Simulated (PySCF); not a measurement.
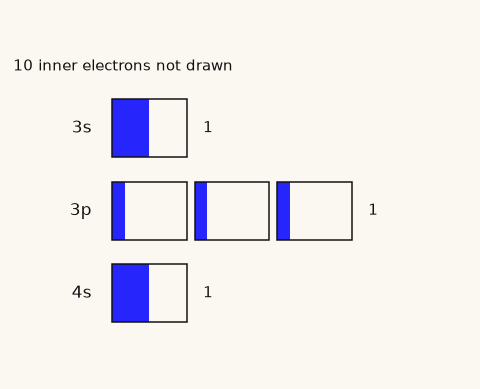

**Figure 1.** The outer shells of the nominal configuration: a box for each of the 2l + 1 orbitals, shaded by the share of the shell that is filled, with the electron count at the right.

## Run report: Si⁺, atomic calculation

- system: Si⁺, configuration 1s2 2s2 2p6 3s1 3p1 4s1, multiplicity 4.
- method: unrestricted r2SCAN, aug-cc-pVTZ-DK, spin-free X2C-1e, Gaussian nucleus (PySCF)

### The input
```python
from pyscf import gto, scf, dft, mp, cc
import basis_set_exchange as bse
mol = gto.M(atom="Si 0 0 0", charge=1, spin=3, symmetry="D2h",
            basis=gto.basis.parse(bse.get_basis("aug-cc-pVTZ-DK", elements=["Si"], fmt="nwchem")),
            nucmod="G")
mf = dft.UKS(mol, xc="R2SCAN").sfx2c1e()
mf.irrep_nelec = {'Ag': (4, 2), 'B1u': (1, 1), 'B2u': (2, 1), 'B3u': (1, 1)}
mf.kernel()
```

The script is an equivalent of what the driver set up; the driver started from orbitals of its own, so the log can be shorter than this script's would be, and it computed the properties (radii, ⟨L²⟩, response) afterwards. It held the occupations shell by shell, which the script's counts by irreducible representation don't always enforce.

### Log (extracts)
```
damping factor = 0
level_shift factor = 0
DIIS = <class 'pyscf.scf.diis.CDIIS'>
diis_start_cycle = 1
diis_space = 10
diis_damp = 0
SCF conv_tol = 1e-09
SCF conv_tol_grad = None
number electrons alpha = 8  beta = 5
XC functionals = R2SCAN
    J. W. Furness, A. D. Kaplan, J. Ning, J. P. Perdew, and J. Sun.,  J. Phys. Chem. Lett. 11, 8208-8215 (2020)
    J. W. Furness, A. D. Kaplan, J. Ning, J. P. Perdew, and J. Sun.,  J. Phys. Chem. Lett. 11, 9248-9248 (2020)
    J. W. Furness, A. D. Kaplan, J. Ning, J. P. Perdew, and J. Sun.,  J. Phys. Chem. Lett. 11, 8208-8215 (2020)
    J. W. Furness, A. D. Kaplan, J. Ning, J. P. Perdew, and J. Sun.,  J. Phys. Chem. Lett. 11, 9248-9248 (2020)
cycle= 1 E= -289.133626626193  delta_E= -0.00456  |g|= 0.018  |ddm|= 0.43
cycle= 2 E= -289.136134797374  delta_E= -0.00251  |g|= 0.0107  |ddm|= 0.41
cycle= 3 E= -289.136965969499  delta_E= -0.000831  |g|= 0.00609  |ddm|= 0.217
cycle= 4 E= -289.137333980579  delta_E= -0.000368  |g|= 0.0019  |ddm|= 0.247
cycle= 5 E= -289.137328437414  delta_E= 5.54e-06  |g|= 0.00137  |ddm|= 0.0343
cycle= 6 E= -289.137341263523  delta_E= -1.28e-05  |g|= 5.22e-05  |ddm|= 0.0479
cycle= 7 E= -289.137341270797  delta_E= -7.27e-09  |g|= 6.1e-06  |ddm|= 0.00128
cycle= 8 E= -289.137341270889  delta_E= -9.28e-11  |g|= 1.95e-06  |ddm|= 0.000112
converged SCF energy = -289.137341270889  <S^2> = 3.7500584  2S+1 = 4.0000292
```

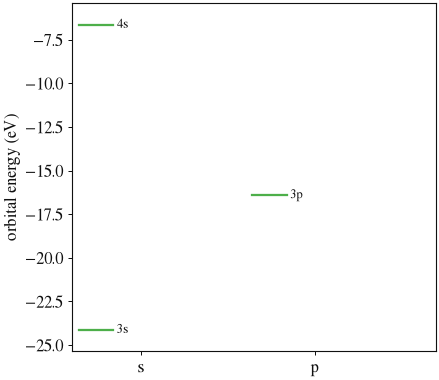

**Figure 2.** Orbital energies of the mean field, from the top down to −24.1 eV, by angular momentum, α spin at the left of each column and β at the right; ×n counts the orbitals under one label. Empty levels that the record names by l alone aren't drawn. The highest filled orbital is 4s α at −6.64 eV, the lowest empty one s β at −17.9 eV.

### Summary

- outcome: converged
- total energy: −289.137341 hartree
- ⟨S²⟩: 3.750
- ⟨L²⟩: 3.97
- SCF iterations: 8
- hardware: 1 CPU thread, shared host
- CPU time: 1.2 s (integrals apart)

### Remarks

The driver held the occupations shell by shell, and empty p levels lie below the filled 4s. This is not the ground configuration of the species. ⟨L²⟩ departs from that of the intended term, so the determinant mixes terms. Caveats: populations left the configuration by 0.33 electrons.
